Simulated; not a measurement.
## Molecular dynamics of GeH₂Cl₂ (part 1 of 5)

System: GeH₂Cl₂.
Method: RKS BHLYP/def2-SVP.

It belongs to a series of runs on one base structure; here: dynamics from the highest image of the converged band.

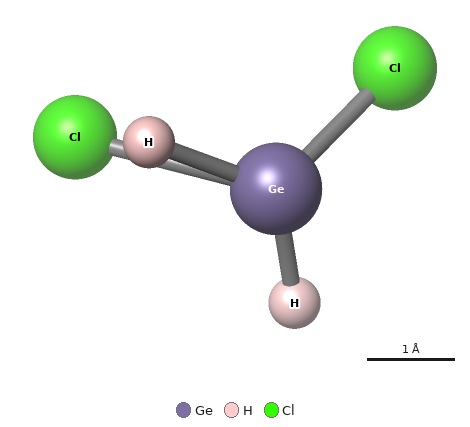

The structure as given in the input (ball-and-stick view, seen at a tilt). Sticks mark near contacts. Bond lengths as drawn: Cl–Ge 2.16 to 2.55 Å and Ge–H 1.54 to 1.64 Å.

### The input
```yaml
crystal:
  periodic: [false, false, false]
  atoms:
    - { symbol: Ge, position_ang: [-0.349103, 0.033822, 0.368467] }
    - { symbol: H, position_ang: [0.86513, -0.061267, 1.465837] }
    - { symbol: Cl, position_ang: [2.20101, 0.017545, 0.49722] }
    - { symbol: H, position_ang: [-0.511679, 1.187021, -0.638851] }
    - { symbol: Cl, position_ang: [-0.889959, -1.72382, -0.761773] }
basis:
  gaussian: { orbitals: def2-SVP }
hamiltonian:
  xc: { name: BHLYP }
md:
  timestep: 0.5
  n_steps: 200
  ensemble: nve
  temperature: 100.0
  initial_velocities: maxwell_boltzmann
  seed: 11902
```

Machine: 1 thread of Arm Neoverse V1, 24 GiB of memory available, shared host.

Run as:
```bash
dft run input.yaml --threads 1 --pin off --max-ram 2048MiB --backend cpu --events-out ev --progress --plain --runs-dir out
```

### Log
```
Engine: dft, aarch64-unknown-linux-gnu
Functional definition: BHLYP
  parameter a = 0.5
  exchange = (1 - a)*b88_x + a*exact_x
  correlation = lyp_c
791 factors; integrals over basis functions are off by at most 3.5e-4 eV
mean field evaluation 1: about -81579.2045 eV, gradient 1.8e1 eV
mean field evaluation 2: about -81578.8995 eV, gradient 2.2e1 eV
mean field evaluation 4: about -81580.1331 eV, gradient 7.5e-1 eV
mean field evaluation 8: about -81580.1485 eV, gradient 2.0e-2 eV
mean field -81580.14848252 eV, -2998.0151597220 hartree, gradient 5.6e-5 eV, S^2 0.000000; 0 other end points of the search recorded, 0 dependent functions left out
the calculation of the forces begins
reference -81580.14862517 eV, -2998.0151649642 hartree; 34, 34 occupied and 44, 44 virtual orbitals, 791 factors
md step     0: t =     0.00 fs  T =   100.0 K  F+E_penalty+E_count = -81580.14848252 eV  E_kin = 0.038778 eV  conserved = -81580.10970452 eV  (26 SCF iters)
these checks for a lower state are left out or cut short: starts, cluster_reference, orbital_swaps, neighbouring_geometries, increment
791 factors; integrals over basis functions are off by at most 3.5e-4 eV
mean field evaluation 16: about -81580.1338 eV, gradient 4.3e-1 eV
mean field -81580.14798808 eV, -2998.0151415515 hartree, gradient 1.5e-5 eV, S^2 0.000000; 0 other end points of the search recorded, 0 dependent functions left out
the calculation of the forces begins
reference -81580.14813058 eV, -2998.0151467884 hartree; 34, 34 occupied and 44, 44 virtual orbitals, 791 factors
md step     1: t =     0.50 fs  T =    98.7 K  F+E_penalty+E_count = -81580.14798808 eV  E_kin = 0.038285 eV  conserved = -81580.10970263 eV  (25 SCF iters)
[... from here on the SCF iterations and repeated set-up lines of each step are left out, up to the last step ...]
md step     2: t =     1.00 fs  T =    94.9 K  F+E_penalty+E_count = -81580.14647916 eV  E_kin = 0.036792 eV  conserved = -81580.10968762 eV  (25 SCF iters)
md step     3: t =     1.50 fs  T =    89.1 K  F+E_penalty+E_count = -81580.14420937 eV  E_kin = 0.034549 eV  conserved = -81580.10966053 eV  (26 SCF iters)
md step     4: t =     2.00 fs  T =    82.5 K  F+E_penalty+E_count = -81580.14161704 eV  E_kin = 0.031991 eV  conserved = -81580.10962598 eV  (25 SCF iters)
md step     5: t =     2.50 fs  T =    76.5 K  F+E_penalty+E_count = -81580.13925828 eV  E_kin = 0.029669 eV  conserved = -81580.10958970 eV  (25 SCF iters)
md step     6: t =     3.00 fs  T =    72.6 K  F+E_penalty+E_count = -81580.13771180 eV  E_kin = 0.028153 eV  conserved = -81580.10955872 eV  (25 SCF iters)
md step     7: t =     3.50 fs  T =    72.0 K  F+E_penalty+E_count = -81580.13746971 eV  E_kin = 0.027931 eV  conserved = -81580.10953911 eV  (25 SCF iters)
md step     8: t =     4.00 fs  T =    75.6 K  F+E_penalty+E_count = -81580.13884324 eV  E_kin = 0.029309 eV  conserved = -81580.10953442 eV  (27 SCF iters)
md step     9: t =     4.50 fs  T =    83.5 K  F+E_penalty+E_count = -81580.14190749 eV  E_kin = 0.032364 eV  conserved = -81580.10954326 eV  (26 SCF iters)
md step    10: t =     5.00 fs  T =    95.3 K  F+E_penalty+E_count = -81580.14650935 eV  E_kin = 0.036945 eV  conserved = -81580.10956421 eV  (25 SCF iters)
md step    11: t =     5.50 fs  T =   110.2 K  F+E_penalty+E_count = -81580.15232013 eV  E_kin = 0.042731 eV  conserved = -81580.10958953 eV  (26 SCF iters)
md step    12: t =     6.00 fs  T =   127.2 K  F+E_penalty+E_count = -81580.15894181 eV  E_kin = 0.049330 eV  conserved = -81580.10961181 eV  (26 SCF iters)
md step    13: t =     6.50 fs  T =   145.4 K  F+E_penalty+E_count = -81580.16602240 eV  E_kin = 0.056398 eV  conserved = -81580.10962428 eV  (26 SCF iters)
md step    14: t =     7.00 fs  T =   164.4 K  F+E_penalty+E_count = -81580.17336140 eV  E_kin = 0.063739 eV  conserved = -81580.10962258 eV  (27 SCF iters)
md step    15: t =     7.50 fs  T =   184.1 K  F+E_penalty+E_count = -81580.18098234 eV  E_kin = 0.071378 eV  conserved = -81580.10960472 eV  (27 SCF iters)
md step    16: t =     8.00 fs  T =   205.3 K  F+E_penalty+E_count = -81580.18916534 eV  E_kin = 0.079594 eV  conserved = -81580.10957147 eV  (27 SCF iters)
md step    17: t =     8.50 fs  T =   229.3 K  F+E_penalty+E_count = -81580.19843907 eV  E_kin = 0.088914 eV  conserved = -81580.10952537 eV  (27 SCF iters)
md step    18: t =     9.00 fs  T =   258.1 K  F+E_penalty+E_count = -81580.20954241 eV  E_kin = 0.100072 eV  conserved = -81580.10947011 eV  (27 SCF iters)
md step    19: t =     9.50 fs  T =   293.9 K  F+E_penalty+E_count = -81580.22336692 eV  E_kin = 0.113957 eV  conserved = -81580.10941023 eV  (27 SCF iters)
md step    20: t =    10.00 fs  T =   339.2 K  F+E_penalty+E_count = -81580.24088945 eV  E_kin = 0.131539 eV  conserved = -81580.10934998 eV  (33 SCF iters)
md step    21: t =    10.50 fs  T =   396.6 K  F+E_penalty+E_count = -81580.26310549 eV  E_kin = 0.153812 eV  conserved = -81580.10929348 eV  (33 SCF iters)
md step    22: t =    11.00 fs  T =   468.6 K  F+E_penalty+E_count = -81580.29096559 eV  E_kin = 0.181721 eV  conserved = -81580.10924440 eV  (33 SCF iters)
md step    23: t =    11.50 fs  T =   557.3 K  F+E_penalty+E_count = -81580.32531870 eV  E_kin = 0.216112 eV  conserved = -81580.10920622 eV  (33 SCF iters)
md step    24: t =    12.00 fs  T =   664.5 K  F+E_penalty+E_count = -81580.36686170 eV  E_kin = 0.257680 eV  conserved = -81580.10918206 eV  (33 SCF iters)
md step    25: t =    12.50 fs  T =   791.5 K  F+E_penalty+E_count = -81580.41609585 eV  E_kin = 0.306921 eV  conserved = -81580.10917447 eV  (33 SCF iters)
md step    26: t =    13.00 fs  T =   938.9 K  F+E_penalty+E_count = -81580.47329189 eV  E_kin = 0.364106 eV  conserved = -81580.10918595 eV  (32 SCF iters)
md step    27: t =    13.50 fs  T =  1106.9 K  F+E_penalty+E_count = -81580.53846392 eV  E_kin = 0.429247 eV  conserved = -81580.10921737 eV  (32 SCF iters)
md step    28: t =    14.00 fs  T =  1294.8 K  F+E_penalty+E_count = -81580.61136003 eV  E_kin = 0.502091 eV  conserved = -81580.10926908 eV  (32 SCF iters)
md step    29: t =    14.50 fs  T =  1501.2 K  F+E_penalty+E_count = -81580.69146537 eV  E_kin = 0.582125 eV  conserved = -81580.10934051 eV  (32 SCF iters)
md step    30: t =    15.00 fs  T =  1724.1 K  F+E_penalty+E_count = -81580.77801651 eV  E_kin = 0.668586 eV  conserved = -81580.10943066 eV  (32 SCF iters)
md step    31: t =    15.50 fs  T =  1961.1 K  F+E_penalty+E_count = -81580.87002480 eV  E_kin = 0.760488 eV  conserved = -81580.10953717 eV  (32 SCF iters)
md step    32: t =    16.00 fs  T =  2209.1 K  F+E_penalty+E_count = -81580.96631151 eV  E_kin = 0.856654 eV  conserved = -81580.10965754 eV  (32 SCF iters)
md step    33: t =    16.50 fs  T =  2464.7 K  F+E_penalty+E_count = -81581.06553570 eV  E_kin = 0.955743 eV  conserved = -81580.10979279 eV  (30 SCF iters)
md step    34: t =    17.00 fs  T =  2723.8 K  F+E_penalty+E_count = -81581.16618143 eV  E_kin = 1.056236 eV  conserved = -81580.10994517 eV  (31 SCF iters)
md step    35: t =    17.50 fs  T =  2982.1 K  F+E_penalty+E_count = -81581.26652444 eV  E_kin = 1.156410 eV  conserved = -81580.11011457 eV  (31 SCF iters)
md step    36: t =    18.00 fs  T =  3234.6 K  F+E_penalty+E_count = -81581.36461256 eV  E_kin = 1.254311 eV  conserved = -81580.11030202 eV  (26 SCF iters)
md step    37: t =    18.50 fs  T =  3475.5 K  F+E_penalty+E_count = -81581.45824671 eV  E_kin = 1.347741 eV  conserved = -81580.11050565 eV  (30 SCF iters)
md step    38: t =    19.00 fs  T =  3698.7 K  F+E_penalty+E_count = -81581.54501317 eV  E_kin = 1.434299 eV  conserved = -81580.11071376 eV  (30 SCF iters)
md step    39: t =    19.50 fs  T =  3897.9 K  F+E_penalty+E_count = -81581.62242723 eV  E_kin = 1.511515 eV  conserved = -81580.11091235 eV  (30 SCF iters)
md step    40: t =    20.00 fs  T =  4066.9 K  F+E_penalty+E_count = -81581.68813893 eV  E_kin = 1.577056 eV  conserved = -81580.11108287 eV  (30 SCF iters)
md step    41: t =    20.50 fs  T =  4200.8 K  F+E_penalty+E_count = -81581.74019409 eV  E_kin = 1.628986 eV  conserved = -81580.11120853 eV  (30 SCF iters)
md step    42: t =    21.00 fs  T =  4296.3 K  F+E_penalty+E_count = -81581.77727983 eV  E_kin = 1.666004 eV  conserved = -81580.11127610 eV  (30 SCF iters)
md step    43: t =    21.50 fs  T =  4352.0 K  F+E_penalty+E_count = -81581.79889332 eV  E_kin = 1.687611 eV  conserved = -81580.11128182 eV  (30 SCF iters)
md step    44: t =    22.00 fs  T =  4368.9 K  F+E_penalty+E_count = -81581.80539870 eV  E_kin = 1.694169 eV  conserved = -81580.11123015 eV  (31 SCF iters)
md step    45: t =    22.50 fs  T =  4350.0 K  F+E_penalty+E_count = -81581.79796431 eV  E_kin = 1.686833 eV  conserved = -81580.11113171 eV  (30 SCF iters)
md step    46: t =    23.00 fs  T =  4299.9 K  F+E_penalty+E_count = -81581.77840324 eV  E_kin = 1.667402 eV  conserved = -81580.11100102 eV  (30 SCF iters)
md step    47: t =    23.50 fs  T =  4224.3 K  F+E_penalty+E_count = -81581.74895917 eV  E_kin = 1.638106 eV  conserved = -81580.11085321 eV  (29 SCF iters)
md step    48: t =    24.00 fs  T =  4129.6 K  F+E_penalty+E_count = -81581.71207424 eV  E_kin = 1.601372 eV  conserved = -81580.11070246 eV  (29 SCF iters)
md step    49: t =    24.50 fs  T =  4021.9 K  F+E_penalty+E_count = -81581.67017402 eV  E_kin = 1.559613 eV  conserved = -81580.11056092 eV  (30 SCF iters)
md step    50: t =    25.00 fs  T =  3907.0 K  F+E_penalty+E_count = -81581.62549038 eV  E_kin = 1.515052 eV  conserved = -81580.11043805 eV  (30 SCF iters)
md step    51: t =    25.50 fs  T =  3789.7 K  F+E_penalty+E_count = -81581.57992725 eV  E_kin = 1.469589 eV  conserved = -81580.11033816 eV  (30 SCF iters)
md step    52: t =    26.00 fs  T =  3674.0 K  F+E_penalty+E_count = -81581.53498066 eV  E_kin = 1.424715 eV  conserved = -81580.11026604 eV  (30 SCF iters)
md step    53: t =    26.50 fs  T =  3562.5 K  F+E_penalty+E_count = -81581.49168898 eV  E_kin = 1.381468 eV  conserved = -81580.11022127 eV  (30 SCF iters)
md step    54: t =    27.00 fs  T =  3456.7 K  F+E_penalty+E_count = -81581.45063090 eV  E_kin = 1.340429 eV  conserved = -81580.11020234 eV  (25 SCF iters)
md step    55: t =    27.50 fs  T =  3356.9 K  F+E_penalty+E_count = -81581.41195321 eV  E_kin = 1.301748 eV  conserved = -81580.11020571 eV  (31 SCF iters)
md step    56: t =    28.00 fs  T =  3262.7 K  F+E_penalty+E_count = -81581.37543078 eV  E_kin = 1.265204 eV  conserved = -81580.11022660 eV  (31 SCF iters)
md step    57: t =    28.50 fs  T =  3172.7 K  F+E_penalty+E_count = -81581.34055494 eV  E_kin = 1.230298 eV  conserved = -81580.11025740 eV  (31 SCF iters)
md step    58: t =    29.00 fs  T =  3085.2 K  F+E_penalty+E_count = -81581.30665560 eV  E_kin = 1.196366 eV  conserved = -81580.11028933 eV  (31 SCF iters)
md step    59: t =    29.50 fs  T =  2998.4 K  F+E_penalty+E_count = -81581.27304766 eV  E_kin = 1.162735 eV  conserved = -81580.11031224 eV  (31 SCF iters)
md step    60: t =    30.00 fs  T =  2911.1 K  F+E_penalty+E_count = -81581.23919889 eV  E_kin = 1.128884 eV  conserved = -81580.11031514 eV  (31 SCF iters)
md step    61: t =    30.50 fs  T =  2822.8 K  F+E_penalty+E_count = -81581.20490618 eV  E_kin = 1.094617 eV  conserved = -81580.11028879 eV  (32 SCF iters)
md step    62: t =    31.00 fs  T =  2734.1 K  F+E_penalty+E_count = -81581.17044759 eV  E_kin = 1.060221 eV  conserved = -81580.11022614 eV  (32 SCF iters)
md step    63: t =    31.50 fs  T =  2647.3 K  F+E_penalty+E_count = -81581.13668427 eV  E_kin = 1.026559 eV  conserved = -81580.11012562 eV  (31 SCF iters)
md step    64: t =    32.00 fs  T =  2566.1 K  F+E_penalty+E_count = -81581.10508177 eV  E_kin = 0.995087 eV  conserved = -81580.10999489 eV  (31 SCF iters)
md step    65: t =    32.50 fs  T =  2495.7 K  F+E_penalty+E_count = -81581.07761767 eV  E_kin = 0.967772 eV  conserved = -81580.10984581 eV  (31 SCF iters)
md step    66: t =    33.00 fs  T =  2441.8 K  F+E_penalty+E_count = -81581.05658922 eV  E_kin = 0.946892 eV  conserved = -81580.10969689 eV  (31 SCF iters)
md step    67: t =    33.50 fs  T =  2410.6 K  F+E_penalty+E_count = -81581.04433713 eV  E_kin = 0.934770 eV  conserved = -81580.10956709 eV  (31 SCF iters)
md step    68: t =    34.00 fs  T =  2407.2 K  F+E_penalty+E_count = -81581.04294688 eV  E_kin = 0.933472 eV  conserved = -81580.10947502 eV  (31 SCF iters)
md step    69: t =    34.50 fs  T =  2435.7 K  F+E_penalty+E_count = -81581.05396104 eV  E_kin = 0.944526 eV  conserved = -81580.10943459 eV  (30 SCF iters)
md step    70: t =    35.00 fs  T =  2498.0 K  F+E_penalty+E_count = -81581.07813965 eV  E_kin = 0.968683 eV  conserved = -81580.10945675 eV  (31 SCF iters)
md step    71: t =    35.50 fs  T =  2593.6 K  F+E_penalty+E_count = -81581.11527606 eV  E_kin = 1.005729 eV  conserved = -81580.10954727 eV  (24 SCF iters)
md step    72: t =    36.00 fs  T =  2719.0 K  F+E_penalty+E_count = -81581.16409485 eV  E_kin = 1.054392 eV  conserved = -81580.10970285 eV  (29 SCF iters)
md step    73: t =    36.50 fs  T =  2868.6 K  F+E_penalty+E_count = -81581.22228233 eV  E_kin = 1.112373 eV  conserved = -81580.10990969 eV  (29 SCF iters)
md step    74: t =    37.00 fs  T =  3034.1 K  F+E_penalty+E_count = -81581.28669182 eV  E_kin = 1.176549 eV  conserved = -81580.11014328 eV  (29 SCF iters)
md step    75: t =    37.50 fs  T =  3206.3 K  F+E_penalty+E_count = -81581.35372538 eV  E_kin = 1.243353 eV  conserved = -81580.11037278 eV  (30 SCF iters)
md step    76: t =    38.00 fs  T =  3376.3 K  F+E_penalty+E_count = -81581.41982181 eV  E_kin = 1.309254 eV  conserved = -81580.11056787 eV  (29 SCF iters)
md step    77: t =    38.50 fs  T =  3536.1 K  F+E_penalty+E_count = -81581.48193736 eV  E_kin = 1.371231 eV  conserved = -81580.11070651 eV  (29 SCF iters)
md step    78: t =    39.00 fs  T =  3680.2 K  F+E_penalty+E_count = -81581.53790310 eV  E_kin = 1.427122 eV  conserved = -81580.11078094 eV  (29 SCF iters)
md step    79: t =    39.50 fs  T =  3805.7 K  F+E_penalty+E_count = -81581.58657761 eV  E_kin = 1.475784 eV  conserved = -81580.11079315 eV  (29 SCF iters)
md step    80: t =    40.00 fs  T =  3912.1 K  F+E_penalty+E_count = -81581.62780479 eV  E_kin = 1.517046 eV  conserved = -81580.11075904 eV  (29 SCF iters)
md step    81: t =    40.50 fs  T =  4001.0 K  F+E_penalty+E_count = -81581.66220057 eV  E_kin = 1.551504 eV  conserved = -81580.11069612 eV  (28 SCF iters)
md step    82: t =    41.00 fs  T =  4075.1 K  F+E_penalty+E_count = -81581.69087172 eV  E_kin = 1.580249 eV  conserved = -81580.11062313 eV  (28 SCF iters)
md step    83: t =    41.50 fs  T =  4137.8 K  F+E_penalty+E_count = -81581.71511808 eV  E_kin = 1.604562 eV  conserved = -81580.11055630 eV  (27 SCF iters)
md step    84: t =    42.00 fs  T =  4192.2 K  F+E_penalty+E_count = -81581.73617026 eV  E_kin = 1.625660 eV  conserved = -81580.11051008 eV  (27 SCF iters)
md step    85: t =    42.50 fs  T =  4240.8 K  F+E_penalty+E_count = -81581.75497652 eV  E_kin = 1.644487 eV  conserved = -81580.11048936 eV  (27 SCF iters)
md step    86: t =    43.00 fs  T =  4284.8 K  F+E_penalty+E_count = -81581.77207635 eV  E_kin = 1.661577 eV  conserved = -81580.11049974 eV  (27 SCF iters)
md step    87: t =    43.50 fs  T =  4324.6 K  F+E_penalty+E_count = -81581.78752658 eV  E_kin = 1.676986 eV  conserved = -81580.11054056 eV  (27 SCF iters)
md step    88: t =    44.00 fs  T =  4358.9 K  F+E_penalty+E_count = -81581.80090633 eV  E_kin = 1.690298 eV  conserved = -81580.11060828 eV  (23 SCF iters)
md step    89: t =    44.50 fs  T =  4385.7 K  F+E_penalty+E_count = -81581.81138984 eV  E_kin = 1.700696 eV  conserved = -81580.11069374 eV  (27 SCF iters)
md step    90: t =    45.00 fs  T =  4402.3 K  F+E_penalty+E_count = -81581.81790066 eV  E_kin = 1.707122 eV  conserved = -81580.11077895 eV  (27 SCF iters)
md step    91: t =    45.50 fs  T =  4405.9 K  F+E_penalty+E_count = -81581.81936115 eV  E_kin = 1.708515 eV  conserved = -81580.11084622 eV  (27 SCF iters)
md step    92: t =    46.00 fs  T =  4394.6 K  F+E_penalty+E_count = -81581.81499740 eV  E_kin = 1.704126 eV  conserved = -81580.11087119 eV  (27 SCF iters)
md step    93: t =    46.50 fs  T =  4368.1 K  F+E_penalty+E_count = -81581.80469540 eV  E_kin = 1.693860 eV  conserved = -81580.11083561 eV  (28 SCF iters)
md step    94: t =    47.00 fs  T =  4328.6 K  F+E_penalty+E_count = -81581.78928825 eV  E_kin = 1.678562 eV  conserved = -81580.11072655 eV  (28 SCF iters)
md step    95: t =    47.50 fs  T =  4281.1 K  F+E_penalty+E_count = -81581.77067743 eV  E_kin = 1.660120 eV  conserved = -81580.11055755 eV  (28 SCF iters)
md step    96: t =    48.00 fs  T =  4232.4 K  F+E_penalty+E_count = -81581.75160647 eV  E_kin = 1.641239 eV  conserved = -81580.11036711 eV  (28 SCF iters)
md step    97: t =    48.50 fs  T =  4190.1 K  F+E_penalty+E_count = -81581.73503892 eV  E_kin = 1.624825 eV  conserved = -81580.11021416 eV  (28 SCF iters)
md step    98: t =    49.00 fs  T =  4159.7 K  F+E_penalty+E_count = -81581.72322590 eV  E_kin = 1.613059 eV  conserved = -81580.11016655 eV  (28 SCF iters)
md step    99: t =    49.50 fs  T =  4142.7 K  F+E_penalty+E_count = -81581.71672946 eV  E_kin = 1.606468 eV  conserved = -81580.11026194 eV  (28 SCF iters)
md step   100: t =    50.00 fs  T =  4134.7 K  F+E_penalty+E_count = -81581.71385644 eV  E_kin = 1.603362 eV  conserved = -81580.11049441 eV  (28 SCF iters)
md step   101: t =    50.50 fs  T =  4126.0 K  F+E_penalty+E_count = -81581.71078269 eV  E_kin = 1.599971 eV  conserved = -81580.11081165 eV  (29 SCF iters)
md step   102: t =    51.00 fs  T =  4103.5 K  F+E_penalty+E_count = -81581.70238873 eV  E_kin = 1.591257 eV  conserved = -81580.11113156 eV  (28 SCF iters)
md step   103: t =    51.50 fs  T =  4054.2 K  F+E_penalty+E_count = -81581.68352343 eV  E_kin = 1.572147 eV  conserved = -81580.11137610 eV  (29 SCF iters)
md step   104: t =    52.00 fs  T =  3968.0 K  F+E_penalty+E_count = -81581.65022420 eV  E_kin = 1.538730 eV  conserved = -81580.11149467 eV  (29 SCF iters)
md step   105: t =    52.50 fs  T =  3839.9 K  F+E_penalty+E_count = -81581.60050984 eV  E_kin = 1.489035 eV  conserved = -81580.11147487 eV  (24 SCF iters)
md step   106: t =    53.00 fs  T =  3670.3 K  F+E_penalty+E_count = -81581.53460603 eV  E_kin = 1.423274 eV  conserved = -81580.11133157 eV  (30 SCF iters)
md step   107: t =    53.50 fs  T =  3464.9 K  F+E_penalty+E_count = -81581.45472685 eV  E_kin = 1.343631 eV  conserved = -81580.11109594 eV  (30 SCF iters)
md step   108: t =    54.00 fs  T =  3233.2 K  F+E_penalty+E_count = -81581.36459351 eV  E_kin = 1.253790 eV  conserved = -81580.11080387 eV  (29 SCF iters)
md step   109: t =    54.50 fs  T =  2987.2 K  F+E_penalty+E_count = -81581.26887020 eV  E_kin = 1.158382 eV  conserved = -81580.11048812 eV  (29 SCF iters)
md step   110: t =    55.00 fs  T =  2739.9 K  F+E_penalty+E_count = -81581.17264577 eV  E_kin = 1.062474 eV  conserved = -81580.11017197 eV  (29 SCF iters)
md step   111: t =    55.50 fs  T =  2504.4 K  F+E_penalty+E_count = -81581.08102406 eV  E_kin = 0.971149 eV  conserved = -81580.10987479 eV  (30 SCF iters)
md step   112: t =    56.00 fs  T =  2293.0 K  F+E_penalty+E_count = -81580.99880432 eV  E_kin = 0.889194 eV  conserved = -81580.10961070 eV  (30 SCF iters)
md step   113: t =    56.50 fs  T =  2116.8 K  F+E_penalty+E_count = -81580.93024320 eV  E_kin = 0.820852 eV  conserved = -81580.10939078 eV  (30 SCF iters)
md step   114: t =    57.00 fs  T =  1984.8 K  F+E_penalty+E_count = -81580.87887242 eV  E_kin = 0.769649 eV  conserved = -81580.10922372 eV  (30 SCF iters)
```

Cost: the BHLYP/def2-SVP dynamics run behind this (5 atoms in its input) took 9.9 min of wall time on one thread of Arm Neoverse V1. The machine was shared with other jobs. The program was a development build.
